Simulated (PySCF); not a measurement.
**C₄H₄FOSi (SMILES O=C1[C]=C([SiH2]F)C1) (doublet): density, localisation and related maps**

Input

```
{"job": {"kind": "epr", "basis": "pcH-1"}, "charge": 0, "multiplicity": 2}
O     -2.866448     1.360460     0.762503
C     -1.766572     0.971470     0.546951
C     -0.374349     1.327021     0.837375
C      0.188949     0.294025     0.183010
Si     1.915340    -0.340525    -0.156386
F      1.697043    -1.879556    -0.581756
C     -1.178597    -0.243004    -0.232442
H      2.733240    -0.370957     1.042963
H      2.496698     0.300032    -1.325926
H     -1.450702    -1.205424     0.198131
H     -1.389176    -0.210872    -1.300387
```

Launched as:

```sh
OMP_NUM_THREADS=1 python probes_run.py task.json out
```

Geometry: GFN2-xTB.

All numbers below come from UKS B3LYP, pcH-1 on C F H O Si, non-relativistic, mean-field spin-orbit, GIAO (PySCF).

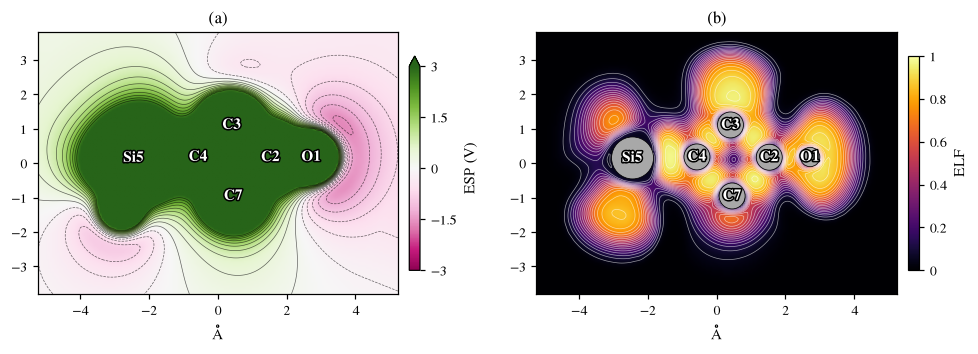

Figure 1. (a) molecular electrostatic potential; (b) electron localisation function on the plane of atoms C2, C7 and C4. Grey discs cover the atomic cores in the ELF map.

### What does the map show?

The plane passes through O, C and Si nuclei.
C–O (1.19 Å): the ELF peaks at about 0.85 between the atoms (a multiple bond).
C–C (1.35 Å): the ELF peaks at about 0.90 between the atoms: localised, covalent bonding.
C–Si (1.87 Å): the ELF peaks at about 1 between the atoms, as expected for localised, covalent bonding.
C–C (1.47 Å): the ELF peaks at about 0.95 between the atoms: localised, covalent bonding.
C–C (1.53 Å): the ELF peaks at about 0.95 between the atoms, as expected for localised, covalent bonding.
The ELF also peaks beside F6, O1 and C3, away from the bonds: non-bonding electrons, paired or unpaired.
In this plane, outside the dense part of the molecule, the potential is most negative (−1.6 V) near O1.

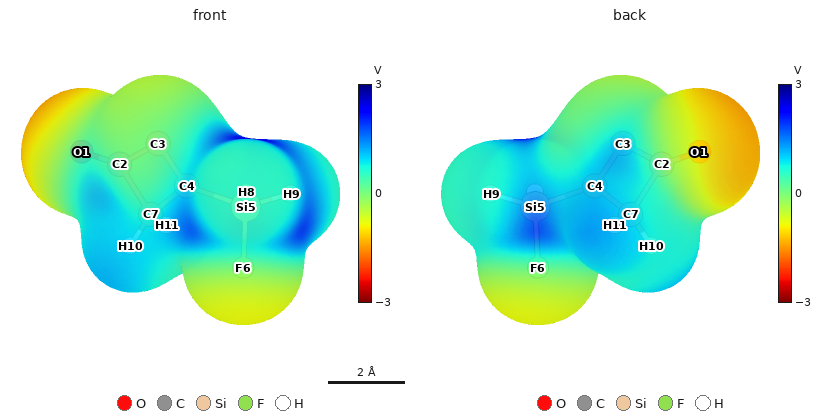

Figure 2. The molecular electrostatic potential painted on the density surface at 0.002 e/bohr³, seen from the front and from behind; the colour scale runs from red (negative) to blue (positive).

### Describe the electrostatic potential map.

The most negative region (about −1.4 V, or −32 kcal/mol for a unit charge) lies over O1, the most positive (about +2.4 V, or +55 kcal/mol for a unit charge) over Si5. O1 is a likely acceptor of a hydrogen bond.

Cost: the PySCF run behind this (11 atoms in its input) took 53 s on one thread of Arm Neoverse V1, with a peak memory of 0.77 GiB. The host was shared with other jobs.
